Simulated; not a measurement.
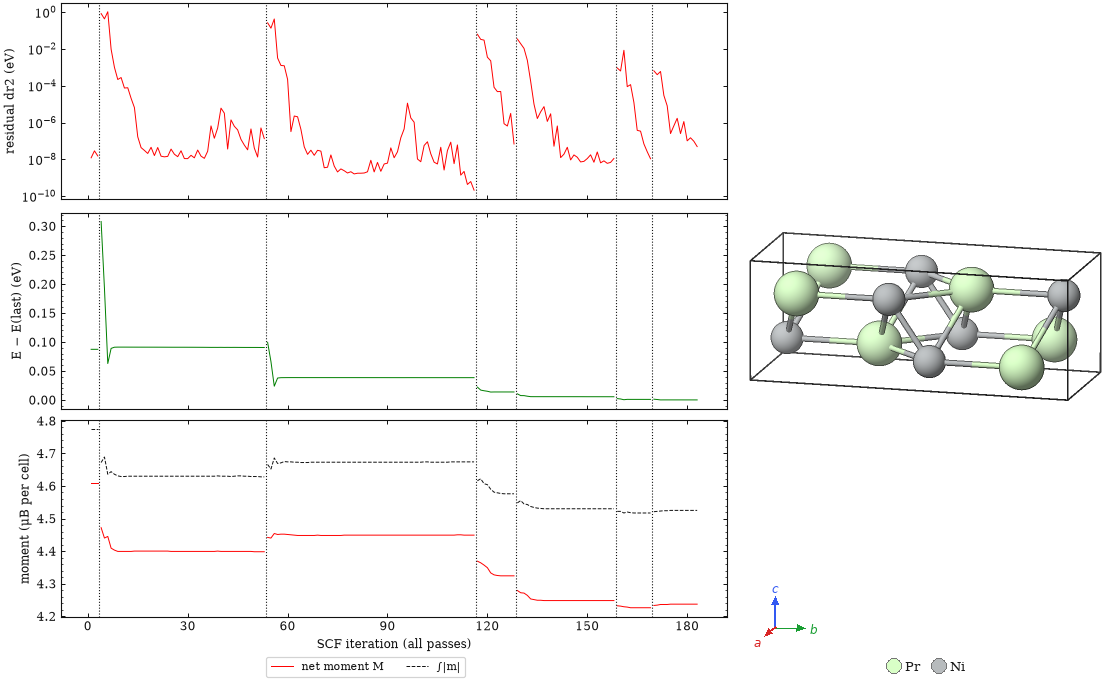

Beside the plot: the structure in its conventional cell.

The plot shows the SCF iterations of a calculation: density residual dr2, Harris–Foulkes energy less its last value, magnetic moments. Each stretch between dotted lines is the SCF of one geometry step of a relaxation. The run starts from the density of an earlier run. dr2 is the charge part; the magnetisation has a residual of its own.

System: PrNi (Cmcm, 4 atoms in the cell).
Method: DFT PBE+U, scalar-relativistic, plane waves, PAW; cutoff 420 eV, 8×8×8 k-mesh, Gaussian smearing of 0.05 eV, collinear spins, U = 6 eV on Pr f.

**Did the calculation converge?**

It did not finish: the time limit cut it off after 183 iterations in all. There are 7 passes, of 3, 50, 63, 12, 30, 11 and 14 iterations. In pass 7, the residual is still falling at the last step (down to 5 × 10⁻⁸).

**How do the moments develop?**

The net moment goes from 4.6 to 4.2 μB per cell, though in an unconverged run this needn't be final.

Timing: the PBE+U fixed-volume relaxation behind this (4 atoms in its input) was stopped at its time limit after 12 min of wall time on 4 threads of Arm Neoverse V1, with a peak memory of 1.1 GiB. The host was shared, and the program was a development build.
